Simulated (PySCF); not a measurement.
**Run report: CH8OSi2, frequency calculation**

System: CH8OSi2.
Method: RKS PBE0-D4/def2-SVP, density fitting (PySCF 2.14.0).

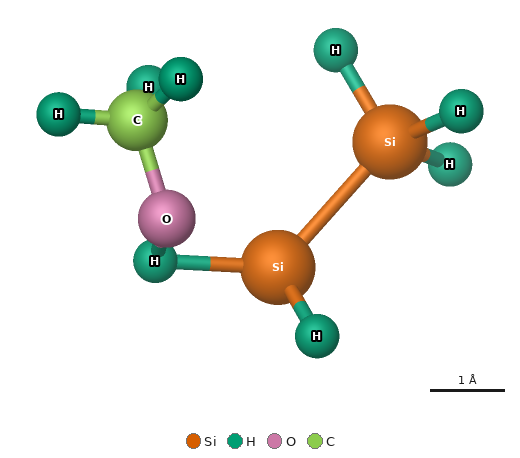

**Figure 1.** The structure as given in the input (ball-and-stick view, seen at a tilt). Bond lengths as drawn: C–H 1.09 to 1.10 Å, C–O 1.39 Å, H–O 1.19 Å, H–Si 1.47 to 1.69 Å and Si–Si 2.29 Å.

The input
```python
import json, numpy as np
from pyscf import gto, scf, dft, mp, cc
EV, BOHR = 27.211386245988, 0.529177210903
mol = gto.M(atom="""
Si -1.407300 -0.639300 0.134300
Si 0.489500 -1.912000 0.206200
H -1.614900 0.928800 -0.467900
O -0.805200 1.409000 0.265100
C 0.359700 1.811200 -0.377900
H -1.940400 -0.576300 1.512400
H 1.433400 -1.399700 -0.805100
H 1.331500 -2.120100 1.395800
H 0.112500 -3.262500 -0.237800
H 0.596500 1.163800 -1.229100
H 0.259400 2.841700 -0.732200
H 1.185100 1.755200 0.336300
""", basis="def2-svp", charge=0, spin=0, max_memory=8670, verbose=0)
def mean_field(mol, dm=None):
    mf = dft.RKS(mol, xc="pbe0").density_fit()
    mf.conv_tol = 1e-9; mf.grids.level = 4
    mf.kernel(dm0=dm)
    if not mf.converged: mf = mf.newton().run(mf.mo_coeff, mf.mo_occ)
    assert mf.converged
    return mf
def d4(mol):
    from pyscf.dispersion.dftd4 import DFTD4Dispersion
    real = gto.M(atom=[(mol.atom_pure_symbol(i), mol.atom_coord(i)) for i in range(12)], unit='B', charge=mol.charge, spin=None, basis='def2-svp', verbose=0)
    r = DFTD4Dispersion(real, xc="pbe0", atm=True).get_dispersion(grad=True); return r["energy"], r["gradient"]
def energy_and_gradient(mol, dm=None):
    mf = mean_field(mol, dm); e, g = d4(mol)
    return mf, (mf.e_tot + e) * EV, (mf.nuc_grad_method().kernel()[:12] + g) * EV / BOHR
out = {}
from pyscf.hessian import thermo
mf = mean_field(mol); n = mol.natm; h = mf.Hessian().kernel(); x0 = mol.atom_coords()
for i in range(n):
    for a in range(3):
        g = []
        for s in (1, -1):
            x = x0.copy(); x[i, a] += s * 0.005; g.append(d4(mol.set_geom_(x, unit='B', inplace=False))[1])
        h[i, :, a, :] += (g[0] - g[1]) / 0.01
for i in range(n): h[i, i] -= h[i].sum(0)  # translational sum rule: the analytic Hessian lacks the grid's response
w = thermo.harmonic_analysis(mol, h, imaginary_freq=False)['freq_wavenumber']; r = w[w > 0] * 1.239842e-4; T = [298.15, 498.15, 698.15, 898.15]
print("Vibrations: " + " ".join(f"{a:.2f}" for a in w) + f" cm⁻¹, zero-point energy {r.sum() / 2:.6f} eV")
A = [r.sum() / 2 + 8.617333e-5 * t * np.log(1 - np.exp(-r / 8.617333e-5 / t)).sum() for t in T]
out.update(energy=(mf.e_tot + d4(mol)[0]) * EV, converged=True, hessian=(h.transpose(0, 2, 1, 3).reshape(3 * n, -1) * EV / BOHR**2).round(5).tolist(), temperatures=T, free_energy=A)
out['s2'] = mf.spin_square()[0]; out['nelec'] = mol.nelec
print(f"Total energy {out['energy']:.6f} eV, <S^2> {out['s2']:.4f}")
json.dump(out, open("out.json", "w"), default=float)
```

Hardware: 4 threads of Intel Xeon @ 2.50GHz, 180 GiB of memory available, shared host.

Run as:
```bash
OMP_NUM_THREADS=4 python run.py
```

Log
```
Vibrations: -1076.13 -320.52 -214.78 -91.55 79.16 136.80 309.55 316.83 387.54 495.48 615.92 654.42 846.34 893.09 924.86 1059.61 1164.30 1172.19 1259.71 1447.87 1457.14 1466.80 1867.94 2296.43 2324.82 2337.05 2349.29 3097.54 3195.78 3218.90 cm⁻¹, zero-point energy 2.192993 eV
Total energy -18949.313273 eV, <S^2> 0.0000
```

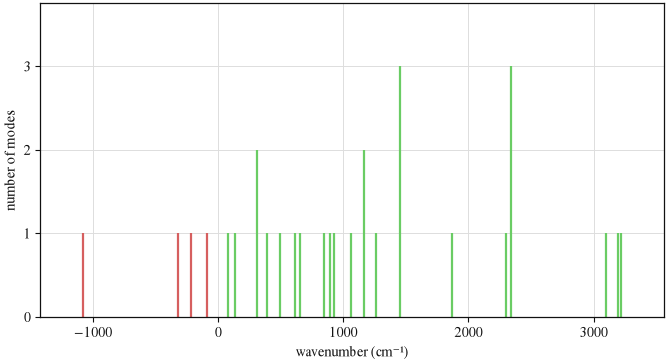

**Figure 2.** Harmonic vibrational wavenumbers from the force constants; neighbouring modes closer than 20 cm⁻¹ are counted in one stick, and imaginary ones are drawn at negative wavenumbers. 30 modes from 1076i to 3219 cm⁻¹, 4 imaginary beyond 8i (1076i, 321i, 215i, 92i cm⁻¹): not a minimum.

Summary

```tsv
quantity	value
outcome	converged
total energy	−18949.3133 eV
wall time	4 min (CPU time 13 min)
peak memory	1.4 GiB
```
